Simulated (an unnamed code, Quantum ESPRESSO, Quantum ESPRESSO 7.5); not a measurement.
# 2H-VSSe, 1 layer: simulated STM images

Wanted: constant-height and constant-current maps of 2H-VSSe, 1 layer.

Main program and level: Quantum ESPRESSO 7.5; plane-wave DFT, LDA, GBRV ultrasoft pseudopotentials (geometry and cross-check by the unnamed code with PAW datasets; geometry under PBE).

### Step 1. Set-up

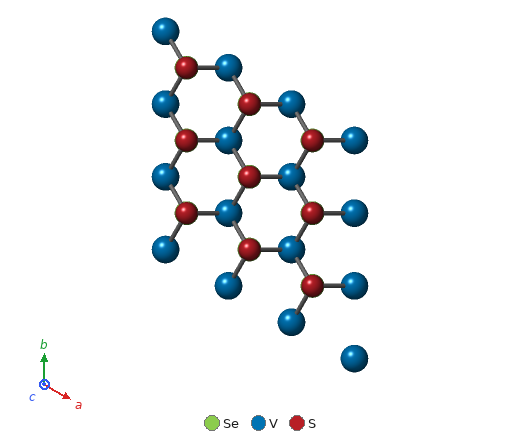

The cell as given, from above (selenium green, vanadium blue, sulfur red). 3×3×1 cells are drawn. Bonds to atoms that aren't drawn are left out. Some periodic images of atoms are drawn too.

The cell holds 3 atoms: 1 Se, 1 V and 1 S. Cell: a = 3.250 Å, b = 3.250 Å, c = 19.366 Å, α = 90.0°, β = 90.0°, γ = 120.0°. It derives from VSSe. Vacuum lies along c.

This sheet is a model structure: its symmetry is held, and its stability is not tested here.

### Step 2. Geometry from the unnamed code

A relaxation in the unnamed code fixes the structure of this slab for the runs on it.

Input file input.yaml:

```yaml
crystal:
  lattice:
    - [3.25, 0.0, 0.0]
    - [-1.625, 2.8145825623, 0.0]
    - [0.0, 0.0, 19.3660927899]
  atoms:
    - { symbol: Se, position: [0.3333333333, 0.6666666667, 0.4130931359] }
    - { symbol: V, position: [0.0, 0.0, 0.5058032095], spin: 1.0 }
    - { symbol: S, position: [0.3333333333, 0.6666666667, 0.5869068641] }
magnetization:
  spin_polarized: true
kpoints:
  mp_grid: { grid: [12, 12, 1] }
hamiltonian:
  xc: pbe
scf:
  occupations: { method: fermi_dirac, width: 0.05 }
  convergence: { dr2_threshold: 1.0e-08 }
relax:
  f_tol: 0.02
output:
  write_potential: true
  write_density: true
  volumetric_format: npy
```

On the command line:

```sh
dft run input.yaml --threads 4 --pin off --max-ram 8192MiB --backend cpu --events-out ev --progress --plain --runs-dir out
```

Numbers of over 12 decimals in the logs are rounded to 6 here.

The program printed:

```text
Engine: dft, aarch64-unknown-linux-gnu
Pseudopotentials: kind: paw
Pseudopotential: Se, paw, valence charge 16, recommended cutoff 420 eV (normal), Se.paw
Pseudopotential: V, paw, valence charge 13, recommended cutoff 420 eV (normal), V.paw
Pseudopotential: S, paw, valence charge 6, recommended cutoff 420 eV (normal), S.paw
Functional definition: PBE
  parameter kappa = 0.804
  parameter beta = 0.066725
  exchange = pbe_x(kappa = kappa, mu = beta*pi^2/3)
  correlation = pbe_c(beta = beta)
Crystal: 3 atoms, lattice volume = 177.149 Å³
Basis set: ecut = 420 eV, 3533 PW (Γ), exchange–correlation on 48×48×270 points (8 copies of the dense FFT grid, shifted against one another)
Bands: 22, of which v1, the nominal top of the filled ones, is band 18 counted from 1 (17 counted from 0)
Symmetry: 6 space group operations
Space group: P3m1 (ITA 156), of the structure as read, at distance tolerance 5.6e-5 Å
Magnetic group: BNS 156.49 (UNI 1279), of the structure as read, at distance tolerance 5.6e-5 Å
k-points: 19 of 144 (time reversal used)
Non-local potential: Se, projectors of the file, l = 0: 2, l = 1: 2, l = 2: 3, l = 3: 1
Non-local potential: V, projectors of the file, l = 0: 3, l = 1: 2, l = 2: 3, l = 3: 1
Non-local potential: S, projectors of the file, l = 0: 2, l = 1: 2, l = 2: 2
PAW form: soft (Blöchl's): semilocal exchange-correlation on the pseudo side does not see the compensation charge
PAW one-centre angular grid: Se, 590 points (default); XC on 64 Gauss nodes
PAW one-centre angular grid: V, 590 points (default); XC on 64 Gauss nodes
PAW one-centre angular grid: S, 110 points (default); XC on 64 Gauss nodes
Initial density: superposition of atomic densities (neutral atoms: chi_scale 0, normalization atom)
Starting moments: Σ|m| = 1 μB on 1 of 3 sites
Initial wavefunctions: pseudopotential atomic-orbital guess
Functional: x = pbe(κ = 0.804, μ = 0.219515), c = pbe(β = 0.066725)
SCF iter   1: F=—  HF=-9286.458233 eV  |F-HF|=—  |Δ(HF+E_count)|=         —  Δρ=1.73e-2 (↑1.73e-2 ↓1.41e-2)  dr2=2.36e0  dr2_m=2.83e-2  M=0.847 μB ∫|m|=1.033 μB  β_m=0.30  ethr=3.10e-3  ⟨swp⟩=8.7  Hψ=4516  notcnv=0
Mixer restart at iter 1: flushing history
preconditioner: auto → LDOS  [metal: Δε(μ)=0.121 eV  Ē_g=7.210 eV  σ=0.050 eV  W_gap=0.42  n_scr=12 (ndim 8)  ℏωp=11.5 eV  f_vac=0.637  D(μ)=1.33/eV (n_scr^D=6)]
spin=Collinear: LDOS preconditioning applied to the charge; magnetization (m = ρ↑ − ρ↓) channel mixes plain (no charge-response kernel on spin).
SCF iter   2: F=—  HF=-9285.778349 eV  |F-HF|=—  |Δ(HF+E_count)|=   6.80e-1  Δρ=8.50e-3 (↑8.50e-3 ↓8.31e-3)  dr2=4.92e-1  dr2_m=1.15e-2  M=0.881 μB ∫|m|=1.080 μB  β_m=0.40  ethr=3.10e-3  ⟨swp⟩=2.1  Hψ=1505  notcnv=0
SCF iter   3: F=—  HF=-9285.650381 eV  |F-HF|=—  |Δ(HF+E_count)|=   1.28e-1  Δρ=3.82e-3 (↑2.75e-3 ↓3.82e-3)  dr2=3.98e-2  dr2_m=4.10e-3  M=0.921 μB ∫|m|=1.134 μB  β_m=0.56  ethr=1.41e-3  ⟨swp⟩=2.0  Hψ=1251  notcnv=0
SCF iter   4: F=—  HF=-9285.690319 eV  |F-HF|=—  |Δ(HF+E_count)|=         —  Δρ=2.60e-3 (↑1.40e-3 ↓2.60e-3)  dr2=1.11e-2  dr2_m=5.52e-3  M=0.979 μB ∫|m|=1.262 μB  β_m=0.56  ethr=1.14e-4  ⟨swp⟩=2.1  Hψ=1345  notcnv=0
SCF iter   5: F=—  HF=-9285.694648 eV  |F-HF|=—  |Δ(HF+E_count)|=         —  Δρ=1.43e-3 (↑1.43e-3 ↓1.39e-3)  dr2=1.97e-3  dr2_m=3.04e-3  M=0.988 μB ∫|m|=1.315 μB  β_m=0.56  ethr=3.18e-5  ⟨swp⟩=2.0  Hψ=1248  notcnv=0
SCF iter   6: F=—  HF=-9285.695167 eV  |F-HF|=—  |Δ(HF+E_count)|=   5.19e-4  Δρ=1.00e-3 (↑1.00e-3 ↓7.16e-4)  dr2=4.58e-3  dr2_m=1.04e-3  M=0.990 μB ∫|m|=1.333 μB  β_m=0.65  ethr=5.64e-6  ⟨swp⟩=2.0  Hψ=1142  notcnv=0
SCF iter   7: F=—  HF=-9285.696206 eV  |F-HF|=—  |Δ(HF+E_count)|=   1.04e-3  Δρ=8.03e-4 (↑4.00e-4 ↓8.03e-4)  dr2=1.05e-2  dr2_m=2.70e-4  M=0.991 μB ∫|m|=1.345 μB  β_m=0.52  ethr=5.64e-6  ⟨swp⟩=2.1  Hψ=1277  notcnv=0
SCF iter   8: F=—  HF=-9285.695266 eV  |F-HF|=—  |Δ(HF+E_count)|=   9.40e-4  Δρ=2.13e-4 (↑1.14e-4 ↓2.13e-4)  dr2=3.93e-4  dr2_m=3.42e-5  M=0.993 μB ∫|m|=1.359 μB  β_m=0.69  ethr=5.64e-6  ⟨swp⟩=2.0  Hψ=1120  notcnv=0
SCF iter   9: F=—  HF=-9285.695246 eV  |F-HF|=—  |Δ(HF+E_count)|=   1.99e-5  Δρ=4.54e-5 (↑2.38e-5 ↓4.54e-5)  dr2=1.71e-5  dr2_m=1.27e-6  M=0.993 μB ∫|m|=1.365 μB  β_m=0.70  ethr=1.12e-6  ⟨swp⟩=2.0  Hψ=1040  notcnv=0
SCF iter  10: F=—  HF=-9285.695246 eV  |F-HF|=—  |Δ(HF+E_count)|=   5.39e-7  Δρ=1.32e-5 (↑8.37e-6 ↓1.32e-5)  dr2=1.55e-6  dr2_m=1.23e-7  M=0.993 μB ∫|m|=1.366 μB  β_m=0.69  ethr=4.89e-8  ⟨swp⟩=2.0  Hψ=1155  notcnv=0
SCF iter  11: F=—  HF=-9285.695246 eV  |F-HF|=—  |Δ(HF+E_count)|=   2.61e-7  Δρ=3.92e-6 (↑3.92e-6 ↓3.16e-6)  dr2=3.32e-8  dr2_m=1.76e-8  M=0.993 μB ∫|m|=1.367 μB  β_m=0.70  ethr=4.43e-9  ⟨swp⟩=2.0  Hψ=1102  notcnv=0
SCF iter  12: F=—  HF=-9285.695246 eV  |F-HF|=—  |Δ(HF+E_count)|=  1.22e-10  Δρ=1.02e-6 (↑1.02e-6 ↓6.13e-7)  dr2=2.65e-9  dr2_m=8.82e-10  M=0.993 μB ∫|m|=1.367 μB  β_m=0.84  ethr=9.48e-11  ⟨swp⟩=3.3  Hψ=1583  notcnv=0
SCF iter  13: F=-9285.695246 eV  HF=-9285.695246 eV  |F-HF|=1.01e-9  |Δ(HF+E_count)|=   1.03e-8  Δρ=5.30e-7 (↑5.30e-7 ↓3.02e-7)  dr2=1.64e-9  dr2_m=5.52e-11  M=0.993 μB ∫|m|=1.367 μB  ethr=7.56e-12  ⟨swp⟩=6.1  Hψ=4954  notcnv=0
SCF 1 converged in 13 iterations: F = -9285.695246 eV  dr2 = 1.64e-9
  greatest PAW one-centre occupation: 1.000 electrons in one spin orbital (limit 2), on the Se atom at site 0 (counted from 0), in its partial waves of l = 2
relax step   1: F+E_penalty+E_count = -9285.69524649 eV  Δ(F+E_penalty+E_count) = +0.000e0 eV  max|allowed force component| = 1.823e0 eV/Å  Δτ_max = 0.0000 Å  (13 SCF iters, accepted)
Initial density: handed on by an earlier stage of this run
Starting moments: Σ|m| = 1 μB on 1 of 3 sites; this step starts from the density that it was given
Initial wavefunctions: those handed on with the density
iter 1 solved again at ethr=1.58e-4 eV; its pass at ethr=3.10e-3 eV (dr2=5.53e-2 eV) is discarded
SCF iter   1: F=—  HF=-9285.832127 eV  |F-HF|=—  |Δ(HF+E_count)|=         —  Δρ=4.67e-3 (↑4.41e-3 ↓4.67e-3)  dr2=5.60e-2  dr2_m=2.05e-2  M=0.892 μB ∫|m|=1.130 μB  β_m=0.30  ethr=1.58e-4  ⟨swp⟩=1.7  Hψ=4396  notcnv=0
preconditioner: auto → LDOS  [metal: Δε(μ)=0.025 eV  Ē_g=7.301 eV  σ=0.050 eV  W_gap=0.12  n_scr=12 (ndim 8)  ℏωp=11.5 eV  f_vac=0.667  D(μ)=1.03/eV (n_scr^D=6)]
spin=Collinear: LDOS preconditioning applied to the charge; magnetization (m = ρ↑ − ρ↓) channel mixes plain (no charge-response kernel on spin).
SCF iter   2: F=—  HF=-9285.862613 eV  |F-HF|=—  |Δ(HF+E_count)|=   3.05e-2  Δρ=3.38e-3 (↑3.38e-3 ↓3.05e-3)  dr2=1.62e-2  dr2_m=1.11e-2  M=0.895 μB ∫|m|=1.124 μB  β_m=0.53  ethr=1.58e-4  ⟨swp⟩=2.0  Hψ=1090  notcnv=0
[...]
spin=Collinear: LDOS preconditioning applied to the charge; magnetization (m = ρ↑ − ρ↓) channel mixes plain (no charge-response kernel on spin).
SCF iter   2: F=—  HF=-9285.946876 eV  |F-HF|=—  |Δ(HF+E_count)|=   2.39e-4  Δρ=9.55e-4 (↑9.55e-4 ↓9.49e-4)  dr2=1.14e-3  dr2_m=1.01e-3  M=0.937 μB ∫|m|=1.162 μB  β_m=0.48  ethr=1.45e-5  ⟨swp⟩=1.1  Hψ=1153  notcnv=0
SCF iter   3: F=—  HF=-9285.948147 eV  |F-HF|=—  |Δ(HF+E_count)|=   1.27e-3  Δρ=5.95e-4 (↑5.95e-4 ↓4.74e-4)  dr2=4.58e-4  dr2_m=3.63e-4  M=0.940 μB ∫|m|=1.169 μB  β_m=0.63  ethr=3.25e-6  ⟨swp⟩=2.0  Hψ=1130  notcnv=0
SCF iter   4: F=—  HF=-9285.948477 eV  |F-HF|=—  |Δ(HF+E_count)|=         —  Δρ=1.43e-4 (↑1.34e-4 ↓1.43e-4)  dr2=5.20e-5  dr2_m=2.59e-5  M=0.942 μB ∫|m|=1.177 μB  β_m=0.63  ethr=1.31e-6  ⟨swp⟩=2.6  Hψ=1429  notcnv=0
SCF iter   5: F=—  HF=-9285.948482 eV  |F-HF|=—  |Δ(HF+E_count)|=   5.42e-6  Δρ=4.98e-5 (↑4.98e-5 ↓4.21e-5)  dr2=1.88e-5  dr2_m=2.09e-6  M=0.943 μB ∫|m|=1.179 μB  β_m=0.67  ethr=1.49e-7  ⟨swp⟩=3.1  Hψ=1676  notcnv=0
SCF iter   6: F=—  HF=-9285.948486 eV  |F-HF|=—  |Δ(HF+E_count)|=   4.07e-6  Δρ=3.31e-5 (↑3.31e-5 ↓2.64e-5)  dr2=2.41e-6  dr2_m=1.21e-6  M=0.943 μB ∫|m|=1.180 μB  β_m=0.70  ethr=5.38e-8  ⟨swp⟩=2.0  Hψ=1076  notcnv=0
SCF iter   7: F=—  HF=-9285.948487 eV  |F-HF|=—  |Δ(HF+E_count)|=   8.71e-7  Δρ=7.78e-6 (↑4.13e-6 ↓7.78e-6)  dr2=8.82e-8  dr2_m=4.72e-8  M=0.944 μB ∫|m|=1.180 μB  β_m=0.71  ethr=6.89e-9  ⟨swp⟩=2.1  Hψ=1192  notcnv=0
SCF iter   8: F=—  HF=-9285.948487 eV  |F-HF|=—  |Δ(HF+E_count)|=   3.14e-8  Δρ=3.32e-6 (↑3.32e-6 ↓2.20e-6)  dr2=1.08e-8  dr2_m=9.66e-9  M=0.944 μB ∫|m|=1.181 μB  β_m=0.85  ethr=2.52e-10  ⟨swp⟩=2.4  Hψ=1523  notcnv=0
SCF iter   9: F=—  HF=-9285.948487 eV  |F-HF|=—  |Δ(HF+E_count)|=   6.94e-8  Δρ=6.68e-7 (↑5.28e-7 ↓6.68e-7)  dr2=3.47e-9  dr2_m=1.44e-10  M=0.944 μB ∫|m|=1.181 μB  β_m=0.80  ethr=3.09e-11  ⟨swp⟩=2.8  Hψ=1604  notcnv=0
SCF iter  10: F=-9285.948487 eV  HF=-9285.948487 eV  |F-HF|=2.30e-9  |Δ(HF+E_count)|=   2.33e-9  Δρ=5.34e-7 (↑5.34e-7 ↓3.46e-7)  dr2=3.19e-9  dr2_m=4.15e-11  M=0.944 μB ∫|m|=1.181 μB  ethr=9.93e-12  ⟨swp⟩=6.0  Hψ=5035  notcnv=0
SCF 3 converged in 10 iterations: F = -9285.948487 eV  dr2 = 3.19e-9
relax step   3: F+E_penalty+E_count = -9285.94848741 eV  Δ(F+E_penalty+E_count) = -4.349e-2 eV  max|allowed force component| = 2.656e-1 eV/Å  Δτ_max = 0.0511 Å  (10 SCF iters, accepted)
[...]
relax step   4: F+E_penalty+E_count = -9285.95031831 eV  Δ(F+E_penalty+E_count) = -1.831e-3 eV  max|allowed force component| = 7.025e-2 eV/Å  Δτ_max = 0.0074 Å  (8 SCF iters, accepted)
SCF iter   1: F=—  HF=-9285.950526 eV  |F-HF|=—  |Δ(HF+E_count)|=         —  Δρ=1.91e-4 (↑1.91e-4 ↓1.54e-4)  dr2=4.13e-5  dr2_m=3.97e-5  M=0.933 μB ∫|m|=1.170 μB  β_m=0.65  ethr=1.07e-6  ⟨swp⟩=2.6  Hψ=1947  notcnv=0
preconditioner: auto → LDOS  [metal: Δε(μ)=0.107 eV  Ē_g=7.121 eV  σ=0.050 eV  W_gap=0.41  n_scr=10 (ndim 8)  ℏωp=11.5 eV  f_vac=0.661  D(μ)=0.86/eV (n_scr^D=4)]
spin=Collinear: LDOS preconditioning applied to the charge; magnetization (m = ρ↑ − ρ↓) channel mixes plain (no charge-response kernel on spin).
SCF iter   2: F=—  HF=-9285.950505 eV  |F-HF|=—  |Δ(HF+E_count)|=   2.04e-5  Δρ=7.87e-5 (↑6.51e-5 ↓7.87e-5)  dr2=1.35e-5  dr2_m=7.13e-6  M=0.932 μB ∫|m|=1.169 μB  β_m=0.56  ethr=1.18e-7  ⟨swp⟩=2.3  Hψ=1660  notcnv=0
SCF iter   3: F=—  HF=-9285.950516 eV  |F-HF|=—  |Δ(HF+E_count)|=   1.04e-5  Δρ=5.64e-5 (↑5.64e-5 ↓4.58e-5)  dr2=2.85e-6  dr2_m=3.87e-6  M=0.932 μB ∫|m|=1.168 μB  β_m=0.71  ethr=3.85e-8  ⟨swp⟩=2.0  Hψ=1112  notcnv=0
SCF iter   4: F=—  HF=-9285.950519 eV  |F-HF|=—  |Δ(HF+E_count)|=   3.16e-6  Δρ=1.83e-5 (↑1.83e-5 ↓1.28e-5)  dr2=2.77e-6  dr2_m=2.31e-7  M=0.931 μB ∫|m|=1.167 μB  β_m=0.65  ethr=8.15e-9  ⟨swp⟩=2.3  Hψ=1535  notcnv=0
SCF iter   5: F=—  HF=-9285.950519 eV  |F-HF|=—  |Δ(HF+E_count)|=   7.21e-8  Δρ=6.47e-6 (↑4.44e-6 ↓6.47e-6)  dr2=1.49e-7  dr2_m=2.28e-8  M=0.931 μB ∫|m|=1.167 μB  β_m=0.71  ethr=7.90e-9  ⟨swp⟩=2.0  Hψ=1085  notcnv=0
SCF iter   6: F=—  HF=-9285.950519 eV  |F-HF|=—  |Δ(HF+E_count)|=   1.53e-7  Δρ=2.88e-6 (↑2.88e-6 ↓1.90e-6)  dr2=1.56e-8  dr2_m=6.84e-9  M=0.931 μB ∫|m|=1.167 μB  β_m=0.74  ethr=4.26e-10  ⟨swp⟩=2.2  Hψ=1256  notcnv=0
SCF iter   7: F=—  HF=-9285.950519 eV  |F-HF|=—  |Δ(HF+E_count)|=   4.94e-9  Δρ=5.33e-7 (↑4.67e-7 ↓5.33e-7)  dr2=2.86e-9  dr2_m=1.55e-10  M=0.931 μB ∫|m|=1.167 μB  β_m=0.72  ethr=4.47e-11  ⟨swp⟩=2.1  Hψ=1456  notcnv=0
SCF iter   8: F=-9285.950519 eV  HF=-9285.950519 eV  |F-HF|=1.62e-10  |Δ(HF+E_count)|=   8.57e-9  Δρ=7.32e-7 (↑7.32e-7 ↓5.27e-7)  dr2=5.29e-9  dr2_m=4.82e-11  M=0.931 μB ∫|m|=1.167 μB  ethr=8.17e-12  ⟨swp⟩=5.8  Hψ=4899  notcnv=0
SCF 5 converged in 8 iterations: F = -9285.950519 eV  dr2 = 5.29e-9
relax step   5: F+E_penalty+E_count = -9285.95051926 eV  Δ(F+E_penalty+E_count) = -2.010e-4 eV  max|allowed force component| = 4.590e-3 eV/Å  Δτ_max = 0.0034 Å  (8 SCF iters, accepted)
NSCF: frozen V_eff on 19 k-points
the band table was solved once a step of the walk had ended and its energy, with any forces and stress, was formed, with the checks that follow a solve (4635 applications of the Hamiltonian). They found nothing against the state; the energy, forces and stress were not computed again (output.eigenvalues in the input reference)
WARN: The output density's exchange-correlation potential varies sharply where the density is thin. Do not read a vacuum level from v_tot or v_xc, or from such a field of the output density. On a cell that repeats whose density bears no net charge and no dipole along the vacuum's axis use v_es (v_loc + v_h of the components); under efield.dipole_correction with no amplitude use v_es + v_field, which holds any externa [...]
SCF converged after 8 iterations
Magnetization: 0.9312 μB (17.9656 up, 17.0344 down)
Absolute magnetization: 1.1625 μB (∫|ρ↑−ρ↓|, with the PAW one-centre terms)
Spin contamination: 0.0228 ħ² per cell (⟨S²⟩ above its minimum at these occupations)
Per-site moments (μB) at R_I (Å): [(-0.056131, 1.034225), (0.781000, 0.971126), (-0.00632479, 0.971126)]
Free energy (F): -9285.950519 eV
Harris-Foulkes:  -9285.950519 eV  (|F-HF|=1.62e-10)
Internal energy: -9285.943207 eV  (E = F + TS)
E sigma→0 (E₀):  -9285.946863 eV
Entropy (-TS):   -0.007313 eV (-2.438 meV/atom)
Fermi energy:    -0.738672 eV
--- Per-component energies (eV) ---
  E_band       = -942.397945
  E_kinetic    = 561.609863
  E_local      = -27089.135024  (includes V_loc(G=0)·N_el)
  E_nonlocal   = -613.126331
  E_hartree    = 13266.445889
  E_xc         = -331.994267
  E_vxc        = -351.247902  (∫ρ·V_xc dr)
  E_paw        = -3624.111652  (= ΣΔE_a)
  E_vpaw       = 16.607263  (= ΣTr[D̂ρ^β])
  E_aug_tail   = -0.000355  (compensation charges beyond the density's cutoff)
  E_ewald      = 8544.368671
  E_smearing   = -0.007313  (= −TS)
  E_closure    = 0.000000  (closes the sum)
  Σ components = -9285.950519   (vs F -9285.950519, Δ=0.00e0)
--- Forces (eV/Å), atoms counted from 1 ---
  atom   1  Se     0.00000000    -0.00000000     0.00458740
  atom   2  V     -0.00000000     0.00000000    -0.00397598
  atom   3  S      0.00000000    -0.00000000    -0.00061836
  max |Σ_I F_I| component: 6.94e-6 eV/Å
--- Band table (eV; the first three rows and the last of 38) ---
  k-point 0 ↑: bands = [... 14 lower, -2.4544, -1.6259, -1.6259, -0.6919, 1.7283, 1.7283, 2.0066, 2.0066]
  k-point 1 ↑: bands = [... 14 lower, -2.5130, -1.7259, -1.6689, -0.7327, 1.5133, 1.5892, 1.7140, 1.9519]
  k-point 2 ↑: bands = [... 14 lower, -2.8263, -1.9269, -1.8329, -0.9130, 0.9043, 1.3001, 1.4020, 2.0789]
  k-point 18 ↓: bands = [... 14 lower, -3.9826, -3.8232, -2.1330, -0.0649, 0.9973, 1.7613, 1.9733, 2.8826]
--- Relaxed structure (5 steps of the walk, 5 accepted, 0 SCFs on fresh bases) ---
  F+E_penalty+E_count = -9285.95051926 eV   max|allowed force component| = 4.590e-3 eV/Å
  atoms:
    - { symbol: Se, position: [0.333333, 0.666667, 0.420216] }
    - { symbol: V, position: [0, -3.693599102474846e-17, 0.506084] }
    - { symbol: S, position: [0.333333, 0.666667, 0.579503] }
```

The job ended after 16 s (4 threads of Arm Neoverse V2, shared host; peak memory 0.54 GiB).

The steps of the relaxation:

| step | energy less that of the first step (eV) | largest force component (eV/Å) |
| --- | --- | --- |
| 1 | 0.0000 | 1.8229 |
| 2 | -0.2097 | 1.0918 |
| 3 | -0.2532 | 0.2656 |
| 4 | -0.2551 | 0.0702 |
| 5 | -0.2553 | 0.0046 |

Forces are held to the 6 operations that the run works with; a distortion that breaks them can't arise in this run.

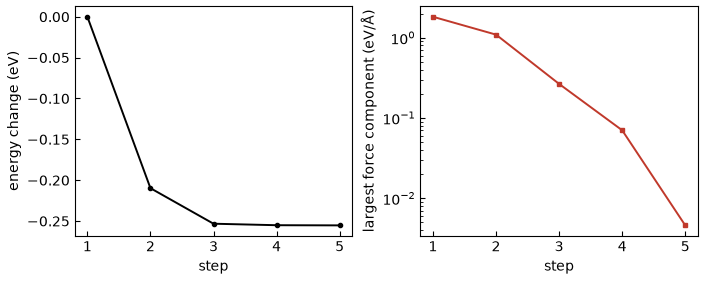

Energy and largest force along the relaxation.

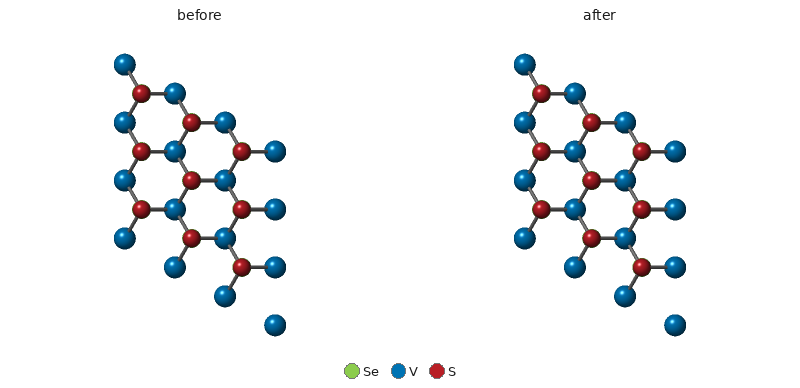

The structure before and after the relaxation, drawn at the same scale. Bonds to atoms that aren't drawn are left out.

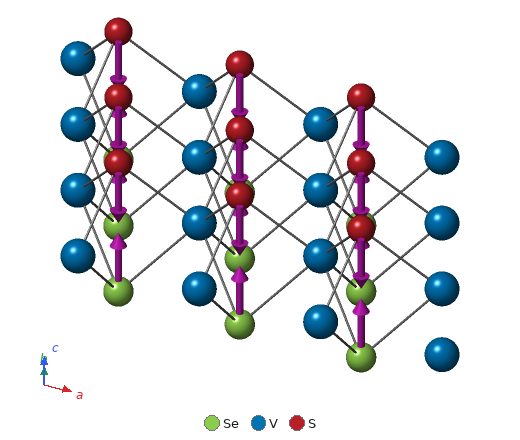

Displacements in the relaxation, exaggerated; the longest in the cell stands for 0.14 Å. Bonds to atoms that aren't drawn are left out. 3×3×1 cells are drawn. Some periodic images of atoms are drawn too.

The atoms that moved most (Å):

| atom | dx | dy | dz | length |
| --- | --- | --- | --- | --- |
| S3 | 0.000 | 0.000 | -0.143 | 0.143 |
| Se1 | 0.000 | 0.000 | 0.138 | 0.138 |
| V2 | 0.000 | 0.000 | 0.005 | 0.005 |

The relaxed structure:

```xyz
3
Lattice="3.2500 0.0000 0.0000 -1.6250 2.8146 0.0000 0.0000 0.0000 19.3661" Properties=species:S:1:pos:R:3
Se    0.0000    1.8764    8.1380
V     0.0000    0.0000    9.8009
S     0.0000    1.8764   11.2227
```

The relaxation lowers the energy by 85 meV an atom.

Read from the output:

```
free energy             : -9285.9505 eV
energy at zero smearing : -9285.9469 eV
smearing term TS        : 0.007313 eV
Fermi energy            : -0.7387 eV
magnetization           : 0.9312 μB
absolute magnetization  : 1.163 μB
site moments            : -0.05613, 0.7810, -0.006325 μB
symmetry operations     : 6
```

[end of part 1 of 5]

[Logs are printed without paths, hosts, clocks, repeated set-up lines and the standing remarks that a program may print on its own settings, such as how far it seeks lower states.]

[Hosts, paths, dates, database ids (printed as entryN), source tags and the programs' standing remarks are cut or masked in the printed files.]

[Maps of the electrostatic potential energy from the unnamed code leave out the sawtooth potential of an applied field or a dipole correction, so their vacuum need not be flat; planar profiles and work functions include it.]
